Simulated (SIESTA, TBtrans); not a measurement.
# Green-function transport: 1,2-ethanediamine between adatoms on two Cu(111) faces, 3 x 3 cell, first of a series, part 3 of 3

Aim: the trend of the conductance over a series that starts from 1,2-ethanediamine between adatoms on two Cu(111) faces, 3 x 3 cell. The current runs along the third cell vector; the first and last atoms are layers of the leads.

SIESTA 5.4.2 and TBtrans 5.4.2; PBE, numerical atomic orbitals (SZP), PseudoDojo norm-conserving files converted to PSML; Green functions with half-infinite leads (the session's first sound run).

So far, conductance (G₀): step 4 (transmission at zero bias, 86 atoms, case carbon atoms 2) 0.0159. Also open channels of the lead: step 4 7.31.

In doubt: a PseudoDojo file used here is known to give poor structures and forces (steps 4, 6, 7, 8, 9, 10), which bears on pressures, cells, forces and phonons.

### Step 6. Transmission at zero bias, 92 atoms, case carbon atoms 4

This step: PBE, numerical atomic orbitals (SZP), PseudoDojo norm-conserving files converted to PSML; Hamiltonian of the periodic cell between leads' self-energies (TBtrans 5.4.2).

File TBT.fdf:

```
TS.Voltage 0 eV
TBT.HS DEV.TSHS
%block TBT.k
  4 0 0 0.0
  0 4 0 0.0
  0 0 1 0.0
%endblock TBT.k
%block TBT.Contour.line
  from -1.02 eV to 1.02 eV
  delta 0.04 eV
  method mid-rule
%endblock TBT.Contour.line
TBT.T.Bulk true
TBT.DOS.Gf true
TBT.T.Eig 3
TBT.Elecs.Eta 0.0001 eV
%include DEV.fdf
```

On the command line:

```bash
$ OMP_NUM_THREADS=1 mpirun -n 4 tbtrans TBT.fdf > s1.tbt0.out
```

What it wrote:

```text
[set-up: chosen lines alone; mixer, timer, moment and ruler lines and repeats of a warning are left out throughout]
                           *  WELCOME TO TBtrans  *
reinit: Reading from file TBT.fdf
reinit: System Label: DEV
tbt: Number of transport k-points = 10
tbt: Electronic temperature (reference)             =  300.0000 K
tbt: No applied bias
tbt:           >> Electrodes <<
tbt: >> Left
tbt:   Chemical shift                               =    0.000000 eV
tbt:   Electronic temperature                       =  300.000000 K
[...]
tbt:   Electronic temperature                       =  300.000000 K
tbt:   Electrode self-energy imaginary Eta          =  0.1000E-03 eV
ts:              >> TBtrans contour <<
 Left principal cell is perfect!
 Right principal cell is perfect!
Region (38): [A]-device
  [ 28 -- 65 ]
  [ 1 -- 27 ]
  [ 28 -- 37 ]
  [ 66 -- 92 ]
  [ 47 -- 65 ]
Region (4): [TRI] device region
tbt: [memory] sum of electrode and sparse: 32.849 MB
tbt: Estimated file size of DEV.TBT.nc: 2.094 MB
[...]
Currents (ensure entire Fermi function window):
Left -> Right, V [V] / I [A]:  0.00000     V /  0.00000     A
Left -> Right, V [V] / P [W]:  0.00000     V /  0.00000     W
```

Elapsed: 9.5 min, on 4 MPI ranks of Arm Neoverse V1, shared host; peak memory 0.43 GiB.

One spin. The transmission by energy, zero at the Fermi level:

```
energy (eV)  transmission
     -1.000       0.00125
     -0.880       0.00123
     -0.760       0.00157
     -0.680       0.00301
     -0.640       0.00292
     -0.520       0.00123
     -0.400       0.00123
     -0.280       0.00138
     -0.160       0.00168
     -0.040       0.00346
      0.000       0.00276
      0.040       0.00103
      0.160        7.1e-4
      0.280        7.5e-4
      0.400        8.2e-4
      0.520        9.1e-4
      0.640       0.00101
      0.760       0.00114
      0.880       0.00131
      1.000        6.0e-4
```

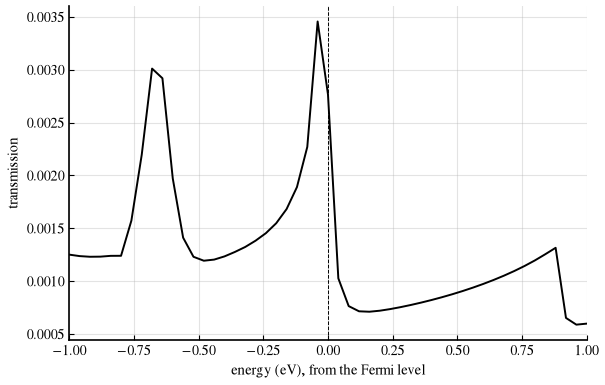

Transmission against energy.

The conductance is 0.00222 G0, 0.14 times that of the case carbon atoms 2. That is a thermal mean; T at the Fermi level itself gives 0.00276 G0, and T(E) is not smooth near it. At the Fermi level one eigenchannel carries it, with T = 0.0028 (means over the transverse mesh).

### Step 7. The junction at zero bias, 98 atoms, case carbon atoms 6

This step: PBE, numerical atomic orbitals (SZP), PseudoDojo norm-conserving files converted to PSML; periodic run of the junction (SIESTA 5.4.2).

System of this step: 1,6-hexanediamine between adatoms on two Cu(111) faces, 3 x 3 cell. The cell holds 98 atoms: 74 Cu, 16 H, 2 N and 6 C. Its edges and angles: a = 7.722 Å, b = 7.722 Å, c = 30.222 Å, α = 90.0°, β = 90.0°, γ = 60.0°. Regions: left electrode layer, 27 atoms (27 Cu); scattering region, 44 atoms (20 Cu, 16 H, 2 N and 6 C); right electrode layer, 27 atoms (27 Cu). The structure's axis is c.

Changed here: carbon atoms 6.

File DEV.fdf:

```
SystemLabel DEV
NumberOfAtoms 98
NumberOfSpecies 4
%block ChemicalSpeciesLabel
  1 29 Cu
  2 1 H
  3 7 N
  4 6 C
%endblock ChemicalSpeciesLabel
LatticeConstant 1.0 Ang
%block LatticeVectors
  7.721606 0.000000 0.000000
  3.860803 6.687107 0.000000
  0.000000 0.000000 30.222298
%endblock LatticeVectors
AtomicCoordinatesFormat Ang
%block AtomicCoordinatesAndAtomicSpecies
  0.000000 0.000000 1.050777 1
  1.286934 2.229036 1.050777 1
  2.573869 4.458071 1.050777 1
  2.573869 0.000000 1.050777 1
  3.860803 2.229036 1.050777 1
  5.147737 4.458071 1.050777 1
  5.147737 0.000000 1.050777 1
  6.434672 2.229036 1.050777 1
  7.721606 4.458071 1.050777 1
  1.286934 0.743012 3.152332 1
  2.573869 2.972048 3.152332 1
  3.860803 5.201083 3.152332 1
  3.860803 0.743012 3.152332 1
  5.147737 2.972048 3.152332 1
  6.434672 5.201083 3.152332 1
  6.434672 0.743012 3.152332 1
  7.721606 2.972048 3.152332 1
  9.008540 5.201083 3.152332 1
  2.573869 1.486024 5.253887 1
  3.860803 3.715059 5.253887 1
  5.147737 5.944095 5.253887 1
  5.147737 1.486024 5.253887 1
  6.434672 3.715059 5.253887 1
  7.721606 5.944095 5.253887 1
  7.721606 1.486024 5.253887 1
  9.008540 3.715059 5.253887 1
  10.295475 5.944095 5.253887 1
  3.860803 2.229036 7.145287 1
  5.909534 2.243511 7.670027 2
  5.319086 1.909411 8.430610 3
[... 62 atom lines left out ...]
  5.147737 1.486024 29.171520 1
  6.434672 3.715059 29.171520 1
  7.721606 5.944095 29.171520 1
  7.721606 1.486024 29.171520 1
  9.008540 3.715059 29.171520 1
  10.295475 5.944095 29.171520 1
%endblock AtomicCoordinatesAndAtomicSpecies
XC.Functional GGA
XC.Authors PBE
PAO.BasisSize SZP
PAO.EnergyShift 0.01 Ry
PAO.SplitNorm 0.15
Mesh.Cutoff 300 Ry
ElectronicTemperature 300 K
Spin non-polarized
MaxSCFIterations 200
SCF.MustConverge true
SCF.DM.Tolerance 0.0001
SCF.H.Tolerance 0.001 eV
SCF.Mixer.Method Pulay
SCF.Mixer.Weight 0.05
SCF.Mixer.History 10
WriteMullikenPop 1
%block kgrid.MonkhorstPack
  4 0 0 0.0
  0 4 0 0.0
  0 0 2 0.0
%endblock kgrid.MonkhorstPack
%block TS.Elecs
  Left
  Right
%endblock TS.Elecs
%block TS.Elec.Left
  HS ELEC.TSHS
  chemical-potential Left
  semi-inf-direction -A3
  electrode-position 1
  bulk false
  Eta 0.0001 eV
  Out-of-core true
  tbt.Out-of-core false
%endblock TS.Elec.Left
%block TS.Elec.Right
  HS ELEC.TSHS
  chemical-potential Right
  semi-inf-direction +A3
  electrode-position end -1
  bulk false
  Eta 0.0001 eV
  Out-of-core true
  tbt.Out-of-core false
%endblock TS.Elec.Right
%block TS.ChemPots
  Left
  Right
%endblock TS.ChemPots
%block TS.ChemPot.Left
  mu V/2
  contour.eq
    begin
      C-Left
      T-Left
    end
%endblock TS.ChemPot.Left
%block TS.Contour.C-Left
  part circle
  from -130.0 eV + V/2 to -10 kT + V/2
  points 40
  method g-legendre
%endblock TS.Contour.C-Left
%block TS.Contour.T-Left
  part tail
  from prev to inf
  points 10
  method g-fermi
%endblock TS.Contour.T-Left
%block TS.ChemPot.Right
  mu -V/2
  contour.eq
    begin
      C-Right
      T-Right
    end
%endblock TS.ChemPot.Right
%block TS.Contour.C-Right
  part circle
  from -130.0 eV - V/2 to -10 kT - V/2
  points 40
  method g-legendre
%endblock TS.Contour.C-Right
%block TS.Contour.T-Right
  part tail
  from prev to inf
  points 10
  method g-fermi
%endblock TS.Contour.T-Right
TS.Elecs.Neglect.Principal true
TS.Contours.Eq.Pole 2.5 eV
%block TS.Contours.nEq
  neq
%endblock TS.Contours.nEq
%block TS.Contour.nEq.neq
  part line
  from -|V|/2 - 5 kT to |V|/2 + 5 kT
  delta 0.02 eV
  method mid-rule
%endblock TS.Contour.nEq.neq
SaveElectrostaticPotential true
DM.UseSaveDM true
SolutionMethod diagon
TS.HS.Save true
```

Atom lines that are left out differ too.

On the command line:

```bash
$ OMP_NUM_THREADS=1 mpirun -n 4 siesta DEV.fdf > s2.scf0.out
```

What it wrote:

```text
[...]
initatomlists: Number of atoms, orbitals, and projectors:     98  1098  1476
siesta: k-grid: Number of k-points = 23
Attempting to read DM from file... Failed...
InitMesh: MESH = 72 x 72 x 320 = 1658880
[...]
iscf     Eharris(eV)        E_KS(eV)     FreeEng(eV)     dDmax    Ef(eV) dHmax(eV)
[...]
scf:   29  -383469.723313  -383469.723320  -383469.799012  0.000049 -1.709460  0.002495
   scf:   30  -383469.723322  -383469.723321  -383469.799017  0.000073 -1.709791  0.001294
   scf:   31  -383469.723322  -383469.723322  -383469.799017  0.000013 -1.709897  0.001168
   scf:   32  -383469.723323  -383469.723322  -383469.799018  0.000019 -1.710051  0.000904
[...]
SCF Convergence by DM+H criterion
max |DM_out - DM_in|         :     0.0000194861
max |H_out - H_in|      (eV) :     0.0009035993
SCF cycle converged after 32 iterations
siesta:         Total = -383469.723322
siesta:         Fermi =      -1.710051
dhscf: Vacuum level (max, mean) =    1.302768    0.320703 eV
Job completed
```

It took 22 min on 4 MPI ranks; peak memory 1.4 GiB.

The largest force on an atom between the electrode layers is 2.8 eV/Å, so this geometry lies well off its minimum at this level.

### Step 8. Transmission at zero bias, 98 atoms, case carbon atoms 6

This step: PBE, numerical atomic orbitals (SZP), PseudoDojo norm-conserving files converted to PSML; Hamiltonian of the periodic cell between leads' self-energies (TBtrans 5.4.2).

TBT.fdf is that of step 6.

On the command line:

```bash
$ OMP_NUM_THREADS=1 mpirun -n 4 tbtrans TBT.fdf > s2.tbt0.out
```

What it wrote:

```text
[set-up: chosen lines alone; mixer, timer, moment and ruler lines and repeats of a warning are left out throughout]
                           *  WELCOME TO TBtrans  *
reinit: Reading from file TBT.fdf
reinit: System Label: DEV
tbt: Number of transport k-points = 10
tbt: Electronic temperature (reference)             =  300.0000 K
tbt: No applied bias
tbt:           >> Electrodes <<
tbt: >> Left
tbt:   Chemical shift                               =    0.000000 eV
tbt:   Electronic temperature                       =  300.000000 K
[...]
tbt:   Electronic temperature                       =  300.000000 K
tbt:   Electrode self-energy imaginary Eta          =  0.1000E-03 eV
ts:              >> TBtrans contour <<
 Left principal cell is perfect!
 Right principal cell is perfect!
Region (44): [A]-device
  [ 28 -- 71 ]
  [ 1 -- 27 ]
  [ 28 -- 37 ]
  [ 72 -- 98 ]
  [ 53 -- 71 ]
Region (4): [TRI] device region
tbt: [memory] sum of electrode and sparse: 33.213 MB
tbt: Estimated file size of DEV.TBT.nc: 2.160 MB
[...]
Currents (ensure entire Fermi function window):
Left -> Right, V [V] / I [A]:  0.00000     V /  0.00000     A
Left -> Right, V [V] / P [W]:  0.00000     V /  0.00000     W
```

Run time: 9.5 min. Hardware: 4 MPI ranks; peak memory 0.43 GiB.

One spin. The transmission by energy, zero at the Fermi level:

```
energy (eV)  transmission
     -1.000        4.3e-5
     -0.880        4.7e-5
     -0.760        6.3e-5
     -0.680        1.1e-4
     -0.640        9.0e-5
     -0.520        5.7e-5
     -0.400        6.1e-5
     -0.280        7.0e-5
     -0.160        8.9e-5
     -0.040        1.7e-4
      0.000        1.3e-4
      0.040        7.1e-5
      0.160        5.4e-5
      0.280        5.8e-5
      0.400        6.6e-5
      0.520        7.6e-5
      0.640        8.9e-5
      0.760        1.1e-4
      0.880        1.4e-4
      1.000        8.8e-5
```

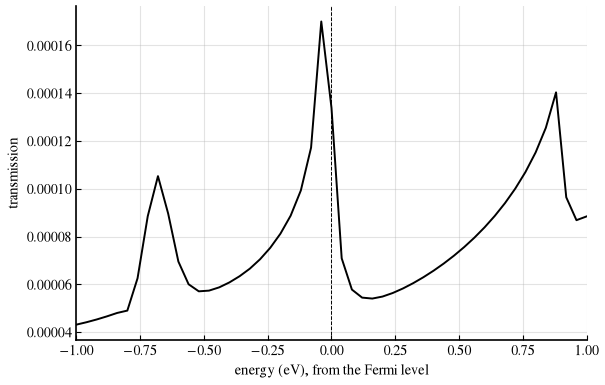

Transmission, plotted against energy.

The conductance is 1.2e-4 G0, 0.0073 times that of the case carbon atoms 2. That is a thermal mean; T at the Fermi level itself gives 1.3e-4 G0, and T(E) is not smooth near it. At the Fermi level one eigenchannel carries it, with T = 1.3e-4 (means over the transverse mesh).

### Step 9. The junction at zero bias, 104 atoms, case carbon atoms 8

This step: PBE, numerical atomic orbitals (SZP), PseudoDojo norm-conserving files converted to PSML; periodic run of the junction (SIESTA 5.4.2).

System of this step: 1,8-octanediamine between adatoms on two Cu(111) faces, 3 x 3 cell. The cell holds 104 atoms: 74 Cu, 20 H, 2 N and 8 C. Its edges and angles: a = 7.722 Å, b = 7.722 Å, c = 31.798 Å, α = 90.0°, β = 90.0°, γ = 60.0°. Regions: left electrode layer, 27 atoms (27 Cu); scattering region, 50 atoms (20 Cu, 20 H, 2 N and 8 C); right electrode layer, 27 atoms (27 Cu). The structure's axis is c.

Changed here: carbon atoms 8.

DEV.fdf, as its differences from that of step 7:

```diff
@@ -1,3 +1,3 @@
 SystemLabel DEV
-NumberOfAtoms 98
+NumberOfAtoms 104
 NumberOfSpecies 4
@@ -13,3 +13,3 @@
   3.860803 6.687107 0.000000
-  0.000000 0.000000 30.222298
+  0.000000 0.000000 31.797976
 %endblock LatticeVectors
@@ -45,11 +45,11 @@
   3.860803 2.229036 7.145287 1
-  5.909534 2.243511 7.670027 2
-  5.319086 1.909411 8.430610 3
-[... 62 atom lines left out ...]
-  5.147737 1.486024 29.171520 1
-  6.434672 3.715059 29.171520 1
-  7.721606 5.944095 29.171520 1
-  7.721606 1.486024 29.171520 1
-  9.008540 3.715059 29.171520 1
-  10.295475 5.944095 29.171520 1
+  2.138112 1.281013 8.162052 2
+  2.009908 2.895211 8.352370 2
+[... 68 atom lines left out ...]
+  5.147737 1.486024 30.747199 1
+  6.434672 3.715059 30.747199 1
+  7.721606 5.944095 30.747199 1
+  7.721606 1.486024 30.747199 1
+  9.008540 3.715059 30.747199 1
+  10.295475 5.944095 30.747199 1
 %endblock AtomicCoordinatesAndAtomicSpecies
```

Atom lines that are left out differ too.

On the command line:

```bash
$ OMP_NUM_THREADS=1 mpirun -n 4 siesta DEV.fdf > s3.scf0.out
```

What it wrote:

```text
[...]
initatomlists: Number of atoms, orbitals, and projectors:    104  1132  1512
siesta: k-grid: Number of k-points = 23
Attempting to read DM from file... Failed...
InitMesh: MESH = 72 x 72 x 360 = 1866240
[...]
iscf     Eharris(eV)        E_KS(eV)     FreeEng(eV)     dDmax    Ef(eV) dHmax(eV)
[...]
scf:   26  -383858.165462  -383858.165455  -383858.243712  0.000041 -1.824420  0.002453
   scf:   27  -383858.165461  -383858.165458  -383858.243713  0.000015 -1.824609  0.001346
   scf:   28  -383858.165462  -383858.165460  -383858.243714  0.000021 -1.824789  0.001242
   scf:   29  -383858.165462  -383858.165461  -383858.243714  0.000020 -1.824899  0.000536
[...]
SCF Convergence by DM+H criterion
max |DM_out - DM_in|         :     0.0000202932
max |H_out - H_in|      (eV) :     0.0005355402
SCF cycle converged after 29 iterations
siesta:         Total = -383858.165461
siesta:         Fermi =      -1.824899
dhscf: Vacuum level (max, mean) =    1.216870    0.453168 eV
Job completed
```

It took 21 min on 4 MPI ranks; peak memory 1.5 GiB.

The largest force on an atom between the electrode layers is 2.6 eV/Å, so this geometry lies well off its minimum at this level.

### Step 10. Transmission at zero bias, 104 atoms, case carbon atoms 8

This step: PBE, numerical atomic orbitals (SZP), PseudoDojo norm-conserving files converted to PSML; Hamiltonian of the periodic cell between leads' self-energies (TBtrans 5.4.2).

TBT.fdf is that of step 8.

On the command line:

```bash
$ OMP_NUM_THREADS=1 mpirun -n 4 tbtrans TBT.fdf > s3.tbt0.out
```

What it wrote:

```text
[set-up: chosen lines alone; mixer, timer, moment and ruler lines and repeats of a warning are left out throughout]
                           *  WELCOME TO TBtrans  *
reinit: Reading from file TBT.fdf
reinit: System Label: DEV
tbt: Number of transport k-points = 10
tbt: Electronic temperature (reference)             =  300.0000 K
tbt: No applied bias
tbt:           >> Electrodes <<
tbt: >> Left
tbt:   Chemical shift                               =    0.000000 eV
tbt:   Electronic temperature                       =  300.000000 K
[...]
tbt:   Electronic temperature                       =  300.000000 K
tbt:   Electrode self-energy imaginary Eta          =  0.1000E-03 eV
ts:              >> TBtrans contour <<
 Left principal cell is perfect!
 Right principal cell is perfect!
Region (50): [A]-device
  [ 28 -- 77 ]
  [ 1 -- 27 ]
  [ 28 -- 37 ]
  [ 78 -- 104 ]
  [ 59 -- 77 ]
Region (4): [TRI] device region
tbt: [memory] sum of electrode and sparse: 33.555 MB
tbt: Estimated file size of DEV.TBT.nc: 2.227 MB
[...]
Currents (ensure entire Fermi function window):
Left -> Right, V [V] / I [A]:  0.00000     V /  0.00000     A
Left -> Right, V [V] / P [W]:  0.00000     V /  0.00000     W
```

The job ended after 9.5 min (4 MPI ranks; peak memory 0.43 GiB).

One spin. Table of transmission by energy, zero at the Fermi level:

```
energy (eV)  transmission
     -1.000        1.4e-7
     -0.800        2.4e-7
     -0.680        8.6e-7
     -0.600        4.9e-7
     -0.400        5.2e-7
     -0.200        9.0e-7
     -0.040        2.8e-6
      0.000        2.2e-6
      0.200        7.6e-7
      0.400        1.1e-6
      0.600        1.7e-6
      0.800        3.1e-6
      0.880        4.4e-6
      1.000        2.6e-6
```

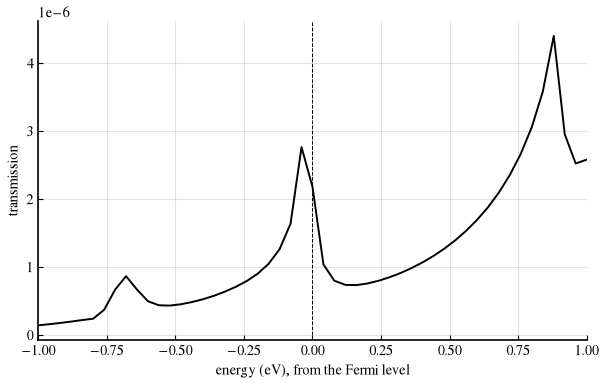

Transmission, plotted against energy.

The conductance is 1.8e-6 G0, 1.1e-4 times that of the case carbon atoms 2. That is a thermal mean; T at the Fermi level itself gives 2.2e-6 G0, and T(E) is not smooth near it. At the Fermi level one eigenchannel carries it, with T = 2.2e-6 (means over the transverse mesh).

### Step 11. Comparing the runs

Results by setting:

```
          case  conductance (G₀)
carbon atoms 2           0.01593
carbon atoms 4          0.002218
carbon atoms 6           1.17e-4
carbon atoms 8           1.82e-6
```

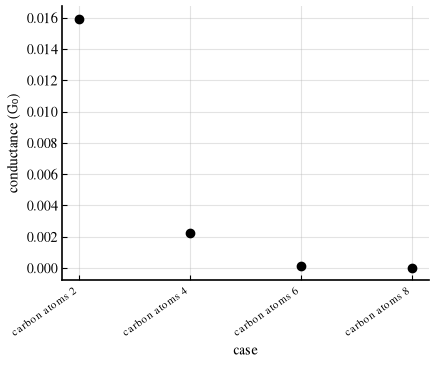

The series as plots.

The runs together. Transmission against energy, zero at the Fermi level:

```
energy (eV)  carbon atoms 2  carbon atoms 4  carbon atoms 6  carbon atoms 8
     -1.000         0.00802         0.00125          4.3e-5          1.4e-7
     -0.800         0.00818         0.00124          4.9e-5          2.4e-7
     -0.680          0.0181         0.00301          1.1e-4          8.6e-7
     -0.600          0.0125         0.00197          7.0e-5          4.9e-7
     -0.400         0.00865         0.00123          6.1e-5          5.2e-7
     -0.200          0.0111         0.00155          8.1e-5          9.0e-7
     -0.040          0.0247         0.00346          1.7e-4          2.8e-6
      0.000          0.0196         0.00276          1.3e-4          2.2e-6
      0.200         0.00558          7.2e-4          5.5e-5          7.6e-7
      0.400         0.00663          8.2e-4          6.6e-5          1.1e-6
      0.600         0.00823          9.7e-4          8.4e-5          1.7e-6
      0.800          0.0106         0.00120          1.2e-4          3.1e-6
      0.880          0.0119         0.00131          1.4e-4          4.4e-6
      1.000         0.00527          6.0e-4          8.8e-5          2.6e-6
```

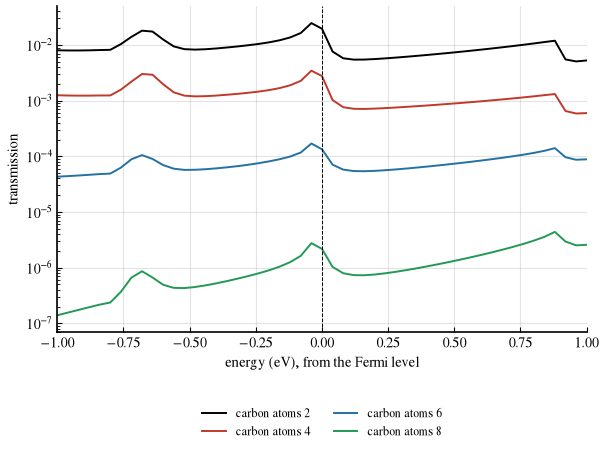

Transmission, plotted against energy.

### Step 12. Trend over the series

This step: conductance over a series of junctions (SIESTA post-processed).

The members are gathered to read the trend.

The conductance by carbon atoms:

```
carbon atoms  conductance (G0 = 2e²/h, a cell)
        2.00                            0.0159
        4.00                           0.00222
        6.00                            1.2e-4
        8.00                            1.8e-6
```

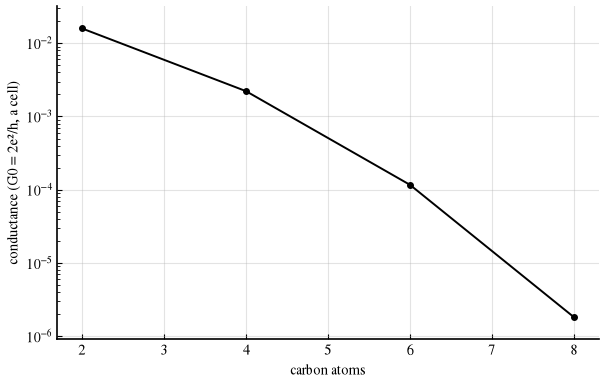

Conductance against carbon atoms.

### Step 13. What came out

* conductance, carbon atoms 2: 0.0159 G₀
* conductance, carbon atoms 8: 1.8e-6 G₀

What this shows: The conductance goes from 0.0159 to 1.8e-6 G0 as the number of carbon atoms goes from 2 to 8, falling at every step. Members with gauche bonds break the series, and too few are left for a fit. The geometry stands as built, unrelaxed; at zero bias the first case bears forces up to 2.3 eV/Å on atoms away from the electrode layers. Semilocal functionals misplace molecular levels, as a rule towards the Fermi level. The lower face lies in the electrode layer itself, so the junction's own Hamiltonian is kept there and the leads enter by their self-energies alone. The chain of the case carbon atoms 8 holds at least one gauche torsion along the backbone. In the case carbon atoms 4 T(E) doesn't run one way near the Fermi level; it lies from 7.6e-4 to 0.0035 within 0.08 eV. The transverse mesh and the energy step were not refined, so the conductance is not shown to be converged. Of the session's 16 records, 6 are not shown: repeated electrode runs and relaxations, cycles of the same form as earlier ones, some side tests of settings, or summaries that rest on unsound runs.

[Logs are printed without paths, hosts, clocks, repeated set-up lines and the standing remarks that a program may print on its own settings, such as how far it seeks lower states.]

[Hosts, paths, dates, database ids (printed as entryN), source tags and the programs' standing remarks are cut or masked in the printed files.]

[The hand estimate by Mott's formula is printed only where it lies within 25 % of the full integral.]
